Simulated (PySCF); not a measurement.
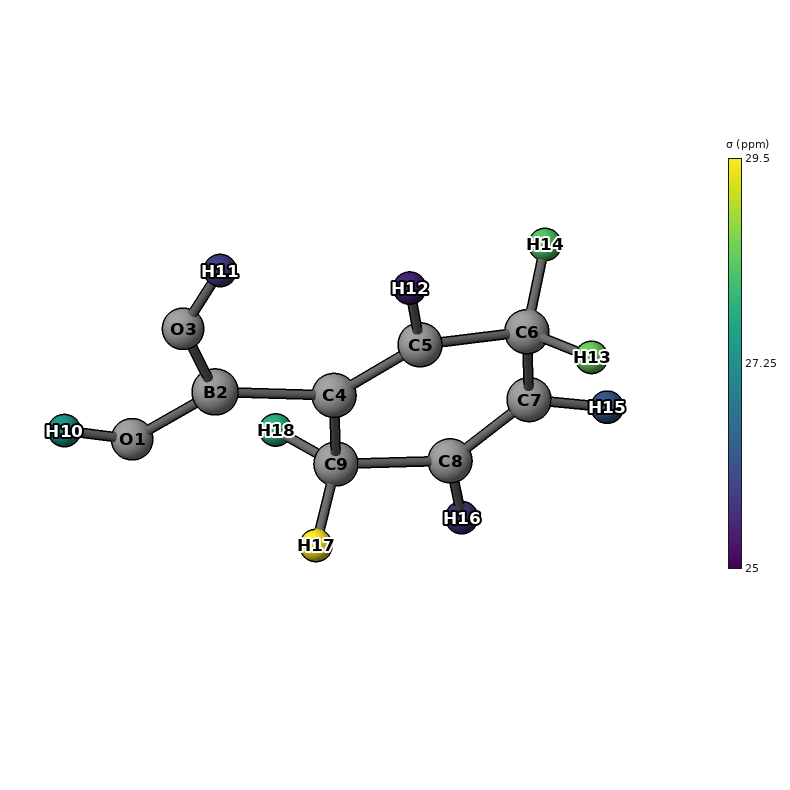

Atoms are coloured by their isotropic NMR shieldings (H only, the others grey). Geometry: a frame of a GFN2-xTB molecular-dynamics simulation, not a minimum. Properties computed with GIAO PBE0/pcSseg-1 NMR shielding, non-relativistic, gas phase (PySCF 2.14.0).

List the isotropic NMR shieldings of the H atoms.

| atom | σ (ppm) |
| --- | --- |
| H10 | 27.35 |
| H11 | 25.86 |
| H12 | 25.44 |
| H13 | 28.49 |
| H14 | 28.30 |
| H15 | 26.21 |
| H16 | 25.63 |
| H17 | 29.47 |
| H18 | 27.88 |

Time and hardware: the PBE0/pcSseg-1 NMR shielding run behind this (18 atoms in its input) needed 74 s of wall time on one thread (processor not recorded).
